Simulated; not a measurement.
# Geometry relaxation, with input and output: C3H4Si (part 2 of 2)

C3H4Si; RKS PBE-D4/def2-SVP.

Geometry of the input (Å):
```
C  -1.0590  -0.3191  0.7021
Si 0.5934  -0.5748  1.4236
C  0.9150  0.5088  -0.2062
C  -0.3669  -0.1535  -0.4730
H  1.7543  0.3106  -0.8703
H  0.8326  1.5612  0.0475
H  -0.7387  -0.1671  -1.4655
H  -0.6052  -0.6263  -1.4299
```

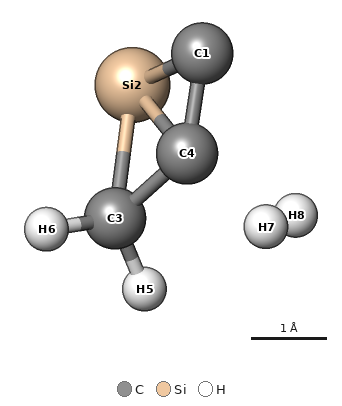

**Figure 1.** The geometry at step 5 of the log (ball-and-stick view, seen at a tilt; atoms are numbered from 1 in the order of the input).

Output, continued
```
relax step  45: F+E_penalty+E_count = -11035.86568035 eV  Δ(F+E_penalty+E_count) = -1.685e-4 eV  max|allowed force component| = 1.480e-1 eV/Å  Δτ_max = 0.0979 Å  (30 SCF iters, accepted)
relax step  46: F+E_penalty+E_count = -11035.86687835 eV  Δ(F+E_penalty+E_count) = -1.198e-3 eV  max|allowed force component| = 5.785e-2 eV/Å  Δτ_max = 0.0060 Å  (33 SCF iters, accepted)
relax step  47: F+E_penalty+E_count = -11035.86806857 eV  Δ(F+E_penalty+E_count) = -1.190e-3 eV  max|allowed force component| = 3.066e-2 eV/Å  Δτ_max = 0.0568 Å  (30 SCF iters, accepted)
relax step  48: F+E_penalty+E_count = -11035.86514789 eV  Δ(F+E_penalty+E_count) = +2.921e-3 eV  max|allowed force component| = 3.615e-1 eV/Å  Δτ_max = 0.1956 Å  (36 SCF iters, rejected (line search))
relax step  49: F+E_penalty+E_count = -11035.86796748 eV  Δ(F+E_penalty+E_count) = +1.011e-4 eV  max|allowed force component| = 1.533e-1 eV/Å  Δτ_max = 0.0190 Å  (32 SCF iters, rejected (line search))
relax step  50: F+E_penalty+E_count = -11035.86833701 eV  Δ(F+E_penalty+E_count) = -2.684e-4 eV  max|allowed force component| = 7.248e-3 eV/Å  Δτ_max = 0.0093 Å  (32 SCF iters, accepted)
relax step  51: F+E_penalty+E_count = -11035.86985329 eV  Δ(F+E_penalty+E_count) = -1.516e-3 eV  max|allowed force component| = 6.376e-2 eV/Å  Δτ_max = 0.0979 Å  (30 SCF iters, accepted)
relax step  52: F+E_penalty+E_count = -11035.86706273 eV  Δ(F+E_penalty+E_count) = +2.791e-3 eV  max|allowed force component| = 2.706e-1 eV/Å  Δτ_max = 0.1476 Å  (31 SCF iters, rejected (line search))
relax step  53: F+E_penalty+E_count = -11035.87067789 eV  Δ(F+E_penalty+E_count) = -8.246e-4 eV  max|allowed force component| = 5.059e-2 eV/Å  Δτ_max = 0.0498 Å  (30 SCF iters, accepted)
the calculation of the forces begins
reference -11035.70130660 eV, -405.5545427504 hartree; 18, 18 occupied and 62, 62 virtual orbitals, 902 factors
relax step  54: F+E_penalty+E_count = -11035.87154981 eV  Δ(F+E_penalty+E_count) = -8.719e-4 eV  max|allowed force component| = 2.931e-2 eV/Å  Δτ_max = 0.0615 Å  (30 SCF iters, accepted)
902 factors; their error is unknown
mean field evaluation 416: about -11035.7013 eV, gradient 1.6e-2 eV
mean field -11035.70127583 eV, -405.5545416197 hartree, gradient 1.0e-5 eV, S^2 0.000000; 1 other end points of the search recorded, 0 dependent functions left out
the calculation of the forces begins
reference -11035.70130660 eV, -405.5545427504 hartree; 18, 18 occupied and 62, 62 virtual orbitals, 902 factors
Total energy: -11035.87158058 eV, -405.5608002038 hartree
Atom 0 at    -1.221891    -0.061092     1.200605 Å, force     0.009855     0.000652    -0.004031 eV/Å
Atom 1 at     0.417870    -1.018023     0.774757 Å, force    -0.011005     0.029310    -0.005294 eV/Å
Atom 2 at     0.945427     0.868849     0.039236 Å, force    -0.008396    -0.010679     0.002679 eV/Å
Atom 3 at    -0.346386     0.726464     0.624873 Å, force     0.009082    -0.018542     0.008686 eV/Å
Atom 4 at     1.009620     0.982221    -1.058990 Å, force    -0.003690    -0.003142    -0.016615 eV/Å
Atom 5 at     1.714675     1.440612     0.590112 Å, force     0.004174     0.003516     0.014888 eV/Å
Atom 6 at    -0.914016    -1.113636    -2.020937 Å, force    -0.006340    -0.000445    -0.002293 eV/Å
Atom 7 at    -0.279918    -1.285527    -2.421426 Å, force     0.006320    -0.000670     0.001980 eV/Å
Dipole moment:     0.624899     0.018387    -0.313549 e Å
```

Trajectory as extended XYZ (Å, eV, eV/Å), 13 of the 54 frames kept, from step=1 to step=54
```
8
Properties=species:S:1:pos:R:3:forces:R:3 step=1 energy=-11028.06643
C    -1.0590   -0.3191    0.7021   -3.4360  -0.6368  -0.7077
Si    0.5934   -0.5748    1.4236    0.8122  -0.2723  -0.3070
C     0.9150    0.5088   -0.2062    1.1170  -0.0330  -1.0843
C    -0.3669   -0.1535   -0.4730    3.5024   1.8276  10.5275
H     1.7543    0.3106   -0.8703    0.8432   0.1369  -0.5034
H     0.8326    1.5612    0.0475   -0.0679   0.6849  -0.0806
H    -0.7387   -0.1671   -1.4655  -10.6880  30.0596  -7.1350
H    -0.6052   -0.6263   -1.4299    7.9171 -31.7670  -0.7096
8
Properties=species:S:1:pos:R:3:forces:R:3 step=5 energy=-11034.38073
C    -1.2017   -0.4510    0.7935    0.6459   0.2244  -0.8423
Si    0.6066   -0.6161    1.4646   -0.2898   0.2706  -0.2268
C     0.9724    0.5814   -0.1430    0.0199   0.0300  -0.4529
C    -0.3655    0.0216   -0.1571   -0.2655  -0.0855   3.2313
H     1.6600    0.2582   -0.9558    0.0264   0.1400   0.0883
H     0.9734    1.6744    0.0192    0.2896   0.0416   0.1318
H    -0.8337   -0.0563   -1.7330    0.7206  -2.3453  -0.5240
H    -0.4861   -0.8724   -1.5601   -1.1470   1.7241  -1.4054
8
Properties=species:S:1:pos:R:3:forces:R:3 step=10 energy=-11035.82335
C    -1.1439   -0.4281    1.1738    0.2039   0.1493  -0.0365
Si    0.7441   -0.5551    1.6681   -0.1554  -0.0304  -0.0265
C     0.9300    0.6766   -0.0033    0.1884   0.0708   0.0403
C    -0.3808    0.2807    0.3717   -0.2580  -0.2676   0.1690
H     1.3762    0.2185   -0.9049   -0.0028   0.0510  -0.0379
H     1.2316    1.7234    0.1745    0.0446   0.0667  -0.0392
H    -0.8618   -0.3388   -2.4505    0.0495  -0.1274  -0.0002
H    -0.5701   -1.0373   -2.3012   -0.0703   0.0876  -0.0690
8
Properties=species:S:1:pos:R:3:forces:R:3 step=14 energy=-11035.84180
C    -1.1315   -0.3420    1.2721   -0.0449  -0.0512   0.0466
Si    0.7513   -0.6079    1.6664    0.0182   0.0081  -0.0114
C     0.9528    0.7074    0.0508   -0.2961  -0.0794   0.0711
C    -0.3732    0.3400    0.4509    0.2276   0.1056  -0.1004
H     1.3308    0.3018   -0.9057    0.0327   0.0040   0.0023
H     1.2825    1.7393    0.2675    0.0610   0.0208  -0.0033
H    -0.8479   -0.4313   -2.4992    0.0044  -0.0192   0.0068
H    -0.6395   -1.1674   -2.5745   -0.0030   0.0113  -0.0117
8
Properties=species:S:1:pos:R:3:forces:R:3 step=19 energy=-11035.84172 accepted=F
C    -1.1475   -0.2968    1.2666    0.0192   0.0289  -0.0089
Si    0.7302   -0.6579    1.6099   -0.0174  -0.0011  -0.0252
C     0.9473    0.7306    0.0555    0.0955   0.0476  -0.0087
C    -0.3736    0.4038    0.4718   -0.0904  -0.0581   0.0402
H     1.2944    0.3518   -0.9242   -0.0010   0.0007   0.0083
H     1.3493    1.7278    0.3171   -0.0061  -0.0128  -0.0118
H    -0.9004   -0.5652   -2.3253    0.2955  -0.5593  -0.3713
H    -0.5743   -1.1543   -2.7431   -0.2953   0.5540   0.3773
8
Properties=species:S:1:pos:R:3:forces:R:3 step=23 energy=-11035.85177
C    -1.1555   -0.2887    1.2468    0.0068  -0.0001   0.0001
Si    0.7187   -0.6816    1.5768   -0.0087   0.0040  -0.0124
C     0.9526    0.7373    0.0539   -0.0014  -0.0047   0.0084
C    -0.3747    0.4152    0.4628    0.0035   0.0087  -0.0028
H     1.2950    0.3740   -0.9332   -0.0005   0.0034   0.0031
H     1.3627    1.7256    0.3337   -0.0001  -0.0056  -0.0016
H    -0.9142   -0.6013   -2.2920    0.0911  -0.1618  -0.1008
H    -0.5591   -1.1407   -2.7207   -0.0907   0.1560   0.1060
8
Properties=species:S:1:pos:R:3:forces:R:3 step=27 energy=-11035.71159 accepted=F
C    -1.1729   -0.3257    0.9834   -0.3740   0.3561   0.4621
Si    0.6391   -0.7410    1.4800    0.2453  -0.3377  -0.0616
C     0.9836    0.7413    0.0730    0.9196   1.2841   0.3879
C    -0.3365    0.5528    0.4864   -1.2665  -0.8940  -0.2838
H     1.2199    0.4638   -0.9499    0.2443  -0.4228  -0.6213
H     1.4570    1.6994    0.3505    0.2363   0.0173   0.1129
H    -0.9082   -0.9202   -2.0125   -0.2182   0.0072   0.3863
H    -0.5567   -0.9307   -2.6826    0.2132  -0.0102  -0.3824
8
Properties=species:S:1:pos:R:3:forces:R:3 step=32 energy=-11035.83692 accepted=F
C    -1.2162   -0.1933    1.0922    0.1298   0.0240  -0.0473
Si    0.6035   -0.8661    1.2847   -0.1337   0.2353  -0.1553
C     0.9913    0.8096    0.0582   -0.1092  -0.0478  -0.0315
C    -0.3637    0.5628    0.4393    0.1760  -0.1379   0.1324
H     1.2672    0.6158   -1.0004   -0.0051   0.0154   0.1496
H     1.5213    1.6717    0.5125   -0.0615  -0.0900  -0.0461
H    -0.9755   -1.0460   -2.0024    0.6452   0.0556  -0.8918
H    -0.5026   -1.0147   -2.6559   -0.6415  -0.0546   0.8901
8
Properties=species:S:1:pos:R:3:forces:R:3 step=36 energy=-11035.86262
C    -1.1978   -0.2385    1.1053    0.0055   0.0045  -0.0052
Si    0.6426   -0.7985    1.3800    0.0023  -0.0024  -0.0016
C     0.9852    0.7894    0.0596   -0.0050  -0.0070  -0.0063
C    -0.3642    0.5105    0.4241   -0.0011   0.0064   0.0054
H     1.3070    0.5317   -0.9673   -0.0016   0.0053   0.0075
H     1.4624    1.7019    0.4632   -0.0022  -0.0049  -0.0014
H    -0.9696   -0.9158   -2.0545    0.0248  -0.0093  -0.0353
H    -0.5403   -1.0408   -2.6821   -0.0228   0.0074   0.0369
8
Properties=species:S:1:pos:R:3:forces:R:3 step=41 energy=-11035.86426
C    -1.2133   -0.1775    1.1345    0.0274  -0.0033  -0.0013
Si    0.5975   -0.8864    1.2186   -0.0400   0.0335  -0.0193
C     0.9702    0.8076    0.0496   -0.0229  -0.0044   0.0063
C    -0.3716    0.5840    0.4779    0.0279  -0.0252   0.0134
H     1.2068    0.6412   -1.0181    0.0007  -0.0016  -0.0048
H     1.5380    1.6376    0.5092    0.0045   0.0034   0.0046
H    -0.9520   -0.9683   -2.0363    0.0396  -0.0105  -0.0411
H    -0.4502   -1.0983   -2.6071   -0.0372   0.0082   0.0422
8
Properties=species:S:1:pos:R:3:forces:R:3 step=45 energy=-11035.86568
C    -1.2215   -0.1200    1.1628    0.0343  -0.0055  -0.0034
Si    0.5296   -0.9650    1.0238   -0.1066   0.1480  -0.0480
C     0.9577    0.8332    0.0427    0.0057   0.0435  -0.0137
C    -0.3691    0.6585    0.5408    0.1047  -0.1387   0.0366
H     1.1064    0.7819   -1.0558    0.0134   0.0280   0.1122
H     1.6200    1.5574    0.5601   -0.0537  -0.0712  -0.0855
H    -0.9224   -1.0202   -2.0145    0.0382  -0.0145  -0.0382
H    -0.3754   -1.1860   -2.5318   -0.0361   0.0104   0.0401
8
Properties=species:S:1:pos:R:3:forces:R:3 step=50 energy=-11035.86834
C    -1.2224   -0.1063    1.1707    0.0031   0.0070   0.0005
Si    0.5022   -0.9791    0.9617   -0.0046  -0.0039  -0.0050
C     0.9540    0.8423    0.0420   -0.0072   0.0061   0.0030
C    -0.3632    0.6743    0.5613    0.0072  -0.0059  -0.0001
H     1.0850    0.8305   -1.0564   -0.0038   0.0028  -0.0025
H     1.6429    1.5301    0.5666    0.0027  -0.0017   0.0025
H    -0.9211   -1.0416   -2.0143   -0.0038  -0.0019   0.0007
H    -0.3520   -1.2103   -2.5034    0.0063  -0.0024   0.0010
8
Properties=species:S:1:pos:R:3:forces:R:3 step=54 energy=-11035.87155
C    -1.2219   -0.0611    1.2006    0.0099   0.0007  -0.0040
Si    0.4179   -1.0180    0.7748   -0.0110   0.0293  -0.0053
C     0.9454    0.8688    0.0392   -0.0084  -0.0107   0.0027
C    -0.3464    0.7265    0.6249    0.0091  -0.0185   0.0087
H     1.0096    0.9822   -1.0590   -0.0037  -0.0031  -0.0166
H     1.7147    1.4406    0.5901    0.0042   0.0035   0.0149
H    -0.9140   -1.1136   -2.0209   -0.0063  -0.0004  -0.0023
H    -0.2799   -1.2855   -2.4214    0.0063  -0.0007   0.0020
```

Summary

- outcome: converged
- total energy: −11035.8716 eV
- mean-field energy: −11035.7013 eV
- dispersion energy: −0.1703 eV
- SCF solution under orbital rotations: stable
- largest force (length of the vector) at the end: 0.032 eV/Å
- dipole moment: 3.36 D
- hardware: 2 threads of Arm Neoverse V2, 23 GiB of memory available, shared host
- wall time: 54 s (CPU time 1.7 min)
- peak memory: 0.11 GiB
